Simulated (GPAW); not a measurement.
# Run report: BSiH4, property calculation

- system: BSiH4, multiplicity 2, SMILES B[SiH2]
- method: PBE/dzp, UKS, scalar-relativistic datasets (GPAW 26.7.0)

The geometry comes from this level: GFN2-xTB.

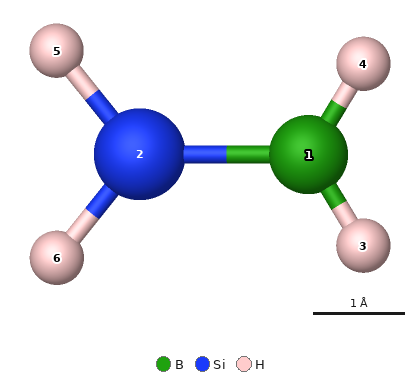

*The input geometry (ball-and-stick view, seen on its broad side; atoms are numbered from 1 in the order of the input).*

Bond lengths as drawn: B–H 1.18 Å, B–Si 1.88 Å and H–Si 1.47 Å.

Summary:

```json
{"quantity": "outcome", "value": "converged"}
{"quantity": "energy relative to the program's reference atoms", "value": "−22.2924 eV"}
{"quantity": "basis functions", "value": "46"}
{"quantity": "largest force", "value": "1.169 eV/Å"}
{"quantity": "dipole moment", "value": "1.03 D"}
{"quantity": "hardware", "value": "1 thread of Arm Neoverse V2, 24 GiB of memory available, shared host"}
{"quantity": "wall time", "value": "8 s"}
{"quantity": "peak memory", "value": "0.52 GiB"}
```

Remarks:

On so coarse a grid the energy depends on the position of the molecule, which gives spurious forces.

The input (run.py):
```python
import numpy as np
from ase import Atoms
from ase.units import Debye
from gpaw import GPAW

# Geometry
system = Atoms(['B', 'Si', 'H', 'H', 'H', 'H'],
    positions=[[ -0.003690,  -1.037180,   0.114670],
               [  0.004430,   0.829590,  -0.091960],
               [ -0.730970,  -1.564260,   0.876300],
               [  0.717450,  -1.725110,  -0.512520],
               [  0.828120,   1.658960,  -0.988060],
               [ -0.815330,   1.838000,   0.601560]])
system.center(vacuum=4.5)
system.set_initial_magnetic_moments([0.5, 0.5, 0.0, 0.0, 0.0, 0.0])

# Ground state
calc = GPAW(mode='lcao',
            xc='PBE',
            h=0.22,
            basis='dzp',
            occupations={'name': 'fermi-dirac', 'width': 0.01, 'fixmagmom': True},
            symmetry='off',
            maxiter=100,
            txt='mol.txt')
system.calc = calc

energy = system.get_potential_energy()
print(f'Energy = {energy:.5f} eV')
forces = system.get_forces()
print('Forces (eV/Ang)')
for symbol, f in zip(system.symbols, forces):
    print(f'{symbol:2} {f[0]:9.4f} {f[1]:9.4f} {f[2]:9.4f}')
dipole = system.get_dipole_moment() / Debye
print(f'Dipole = {np.linalg.norm(dipole):.3f} D')
print('Moments:', system.get_magnetic_moments().round(3))
```

Launched with:
```bash
OMP_NUM_THREADS=1 python run.py
```

Log:
```
Energy = -22.29240 eV
Forces (eV/Ang)
B    -0.0001   -0.0332   -0.0339
Si   -0.0024    0.7603   -0.0800
H    -0.7071   -0.3947    0.8436
H     0.7637   -0.5394   -0.6816
H     0.5314    0.1219   -0.5569
H    -0.5257    0.1486    0.4161
Dipole = 1.032 D
Moments: [ 0.051  0.214 -0.004 -0.004 -0.007 -0.007]
```
